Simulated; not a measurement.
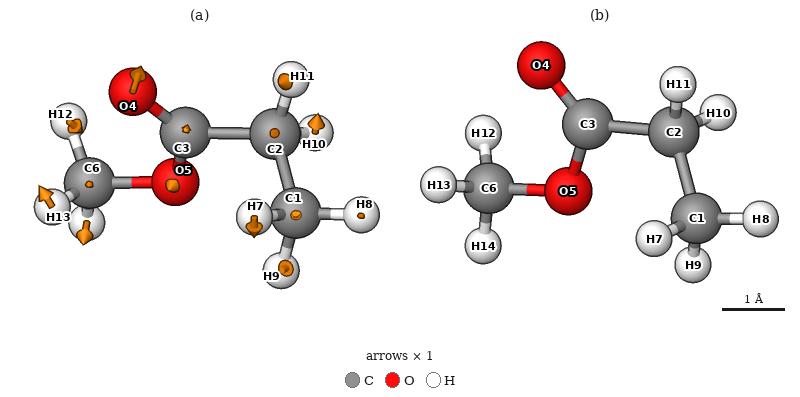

The structure of C4H8O2 (coarse preliminary run) before (left) and after (right) a relaxation, at one scale. The orange arrows give the displacements, at their true length.

Style: ball-and-stick. Shown from a free direction.

The start comes from a force field.

Computed with RKS PBE-D4/def2-SVP.

Input
```yaml
crystal:
  periodic: [false, false, false]
  atoms:
    - {symbol: C, position_ang: [-1.229200, -1.652500, -0.042300]}
    - {symbol: C, position_ang: [-0.291100, -0.929000, 0.960200]}
    - {symbol: C, position_ang: [0.017200, 0.477500, 0.516300]}
    - {symbol: O, position_ang: [-0.563000, 1.456100, 0.986900]}
    - {symbol: O, position_ang: [0.970000, 0.449500, -0.439500]}
    - {symbol: C, position_ang: [1.261200, 1.785200, -0.902700]}
    - {symbol: H, position_ang: [-2.189700, -1.071200, -0.162600]}
    - {symbol: H, position_ang: [-1.444200, -2.686800, 0.270100]}
    - {symbol: H, position_ang: [-0.749000, -1.670500, -1.079000]}
    - {symbol: H, position_ang: [0.638500, -1.506000, 1.036300]}
    - {symbol: H, position_ang: [-0.716000, -0.948600, 1.947200]}
    - {symbol: H, position_ang: [1.688100, 2.409400, -0.095900]}
    - {symbol: H, position_ang: [0.431800, 2.217700, -1.333700]}
    - {symbol: H, position_ang: [2.101800, 1.682900, -1.653600]}
basis:
  gaussian: {orbitals: def2-SVP}
hamiltonian: {xc: pbe, dispersion: d4}
relax: {f_tol: 0.03, max_steps: 200}
```

Command:
```bash
dft run in.yaml --threads 2 --pin off --events-out ev --progress --plain --max-ram 20480MiB --backend cpu
```

> What changed between the two?

The largest move after the best rigid fit is that of O4, 0.65 Å. By element the largest moves are O 0.65 Å, H 0.56 Å, C 0.18 Å. Some distances before and after: C6–H13 1.030 → 1.110 Å, C1–H9 1.143 → 1.107 Å, C2–H11 1.075 → 1.107 Å, C1–C2 1.552 → 1.530 Å. Bond angles that change, for instance: H12–C6–H14 104.4° → 110.4°, C3–C2–H11 111.6° → 106.2°, O4–C3–O5 128.3° → 123.0°. Among other motions, groups turn about C2–C3 by about 40°. After 21 accepted moves (27 points after the start) the energy has fallen by 30.6 kJ/mol. The largest force component goes from 3.8 to 0.03 eV/Å. The line search rejected the trial steps at points 3, 7, 10, 13, 19, 26 of the run, counted from 0. The forces were under the threshold at step 8 (counted from 0), but the run went on from there. The run took about 90 core-seconds on a shared host.

Hardware used: 2 threads of AMD EPYC 7R13. The machine was shared with other jobs. The program was a development build.
